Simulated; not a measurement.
The compound is PaSb (space group P6_3/mmc, No. 194), taken as coordinates from a relaxation at fixed volume with the program, DFT PBE, scalar-relativistic, plane waves, PAW; the starting structure was generated, so it need not be a known form of this composition.

```cif
data_structure
_symmetry_space_group_name_H-M 'P 1'
_symmetry_Int_Tables_number 1
_cell_length_a 5.2553
_cell_length_b 5.2553
_cell_length_c 12.3715
_cell_angle_alpha 90.000
_cell_angle_beta 90.000
_cell_angle_gamma 120.000
_cell_volume 295.91
loop_
_atom_site_label
_atom_site_type_symbol
_atom_site_fract_x
_atom_site_fract_y
_atom_site_fract_z
_atom_site_occupancy
Pa1 Pa 0.33333 0.66667 0.25000 1
Pa2 Pa 0.66667 0.33333 0.75000 1
Sb1 Sb 0.33333 0.66667 0.75000 1
Sb2 Sb 0.66667 0.33333 0.25000 1
```

Bonds are taken as Pa–Sb below 3.4 Å. The graph is simplified in the usual way: terminal and isolated atoms are pruned, two-connected atoms become edges.

What net does this leave?

The result is a uninodal 3-connected, two-periodic (layers) net: Pa and Sb are 3-connected nodes. It is the hcb net, known from graphene. The layers lie parallel to (001).

```
     node  links  point symbol  coordination sequence
Pa and Sb      3            6³   3 6 9 12 15 18 21 24
```

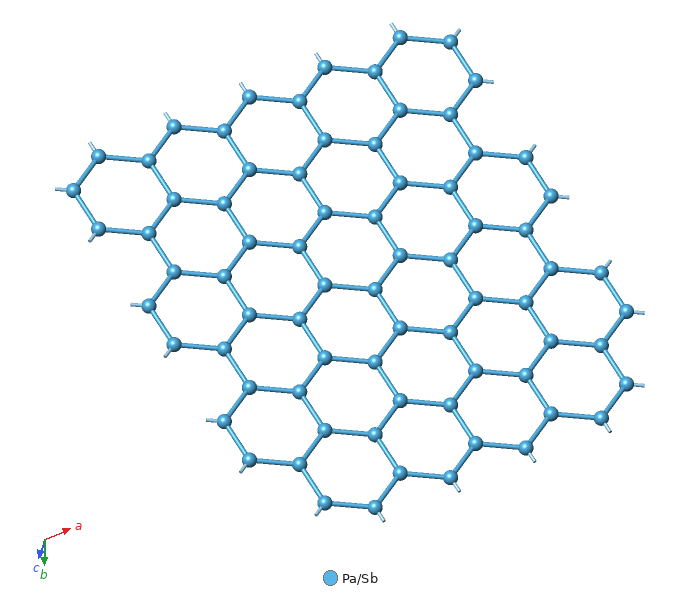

Nodes are coloured by topological kind. One layer is drawn. Edges to nodes outside the piece are drawn as stubs.

Run time: the PBE fixed-volume relaxation behind this (4 atoms in its input) needed 1.9 min on 2 threads of Intel Xeon Platinum 8259CL (Skylake/Cascade Lake). Launch command: `dft run input.yaml --threads 2 --pin off --max-ram 3072MiB --backend cpu --events-out ev --progress --plain --runs-dir out`. The host was shared, so the time is rough. The program was a development build.
